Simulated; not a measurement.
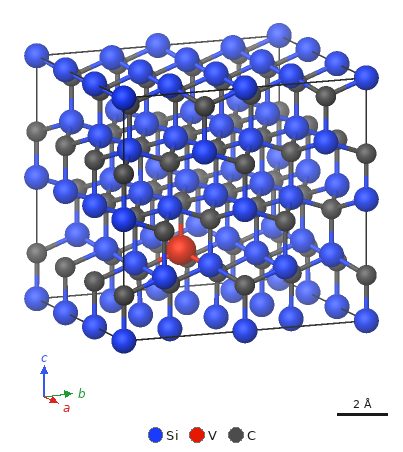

Starting structure of a defect cell of composition Si₄₇VC₄₈ (cell charge −1). The picture is a ball-and-stick view of the cell of the calculation, seen slightly off an axis.

Method: DFT, HSE06, PAW, plane waves.

Settings: plane-wave cutoff 420 eV; k-point mesh 1 × 1 × 1; mesh shifted by (0.25, 0.25, 0.25); collinear spin; atoms relaxed in a fixed cell; force threshold 0.03 eV/Å; at most 80 steps.

```
CELL_PARAMETERS angstrom
9.23420 0.00000 0.00000
0.00000 10.66274 0.00000
0.00000 0.00000 10.07595
ATOMIC_POSITIONS crystal
Si 0.99996 0.00026 0.49976
Si 0.33321 0.99984 0.49953
Si 0.16709 0.25016 0.49944
Si 0.99980 0.49948 0.49933
Si 0.66666 0.99990 0.49953
Si 0.49993 0.25038 0.50097
Si 0.33385 0.49959 0.50102
Si 0.16659 0.74982 0.49949
Si 0.83271 0.25015 0.49938
Si 0.66590 0.49950 0.50093
Si 0.49996 0.74943 0.49933
Si 0.83330 0.74983 0.49950
Si 0.00004 0.16739 0.24988
Si 0.33384 0.16546 0.24952
Si 0.16663 0.41750 0.24960
Si 0.99980 0.66609 0.24965
Si 0.66600 0.16553 0.24939
Si 0.33199 0.66704 0.24926
Si 0.16558 0.91663 0.24982
Si 0.83258 0.41721 0.24937
Si 0.66769 0.66654 0.24943
Si 0.49988 0.91627 0.24973
Si 0.83405 0.91675 0.24984
Si 0.16669 0.08346 0.75000
Si 0.99977 0.33335 0.74997
Si 0.49976 0.08229 0.75028
Si 0.33336 0.33328 0.75021
Si 0.16566 0.58352 0.75010
Si 0.99981 0.83359 0.74991
Si 0.83288 0.08346 0.74998
Si 0.66630 0.33332 0.75022
Si 0.49986 0.58309 0.75009
Si 0.33304 0.83290 0.74988
Si 0.83398 0.58361 0.75024
Si 0.66656 0.83293 0.74987
Si 0.99984 0.00040 0.00010
Si 0.33318 0.99936 0.00027
Si 0.16703 0.25031 0.00048
Si 0.99972 0.50017 0.00053
Si 0.66642 0.99943 0.00028
Si 0.50007 0.24867 0.00020
Si 0.33228 0.50049 0.99981
Si 0.16604 0.74981 0.00015
Si 0.83274 0.25026 0.00049
Si 0.66748 0.50039 0.00007
Si 0.49986 0.74933 0.00027
Si 0.83361 0.74994 0.00021
V 0.49853 0.41652 0.25233
C 0.99989 0.00105 0.18741
C 0.33202 0.99818 0.18750
C 0.16697 0.25001 0.18772
C 0.99966 0.49937 0.18774
C 0.66759 0.99836 0.18751
C 0.50021 0.24086 0.18411
C 0.32478 0.50482 0.18395
C 0.16510 0.75105 0.18742
C 0.83313 0.24979 0.18760
C 0.67415 0.50394 0.18402
C 0.50000 0.74997 0.18749
C 0.83441 0.75138 0.18743
C 0.99975 0.00026 0.68738
C 0.33281 0.99945 0.68710
C 0.16646 0.24994 0.68719
C 0.99967 0.49975 0.68679
C 0.66662 0.99948 0.68711
C 0.49973 0.24839 0.68904
C 0.33188 0.50056 0.68894
C 0.16611 0.75013 0.68702
C 0.83300 0.24993 0.68715
C 0.66779 0.50059 0.68898
C 0.49973 0.74980 0.68701
C 0.83339 0.75020 0.68704
C 0.99990 0.16678 0.43800
C 0.33332 0.16608 0.43803
C 0.16655 0.41673 0.43802
C 0.99989 0.66639 0.43787
C 0.66639 0.16609 0.43799
C 0.49993 0.41638 0.45025
C 0.33283 0.66666 0.43789
C 0.16618 0.91657 0.43791
C 0.83301 0.41669 0.43788
C 0.66697 0.66664 0.43796
C 0.49991 0.91639 0.43792
C 0.83360 0.91660 0.43794
C 0.16672 0.08341 0.93807
C 0.99987 0.33326 0.93811
C 0.49979 0.08153 0.93716
C 0.33328 0.33317 0.93803
C 0.16516 0.58391 0.93689
C 0.99983 0.83393 0.93783
C 0.83294 0.08338 0.93802
C 0.66656 0.33317 0.93796
C 0.49987 0.58327 0.93776
C 0.33301 0.83276 0.93791
C 0.83443 0.58403 0.93711
C 0.66663 0.83282 0.93786
```

### Predict the outcome.

The atom that moves furthest is C58 (0.031 Å along [3 2 −1]). Largest moves by element: C 0.031 Å, V 0.019 Å, Si 0.008 Å. The lattice vectors keep their values. Among the contacts that change: V48–C78 1.994 → 2.027 Å, V48–C55 1.984 → 2.010 Å, V48–C54 1.995 → 2.017 Å, V48–C58 1.993 → 2.011 Å. The energy falls by 34.2 meV per cell of the calculation in 3 accepted moves (4 points after the start). The largest force component goes from 0.55 to 0.01 eV/Å. 1 step only repeated the SCF at the same geometry.

Limits of the set-up: the cell is charged, on a uniform background, and energies carry no finite-size correction.

Timing: the HSE06 relaxation behind this (96 atoms in its input) needed 94 s of wall time on one NVIDIA H100 GPU, with 4 threads of AMD EPYC 7R13. The command was `dft run in.yaml --threads 4 --pin off --max-ram 42750MiB --runs-dir r --events-out ev --progress --plain --backend cuda --devices 0, --max-vram 37GiB`. The host was shared, so the time is rough. The program was a development build.
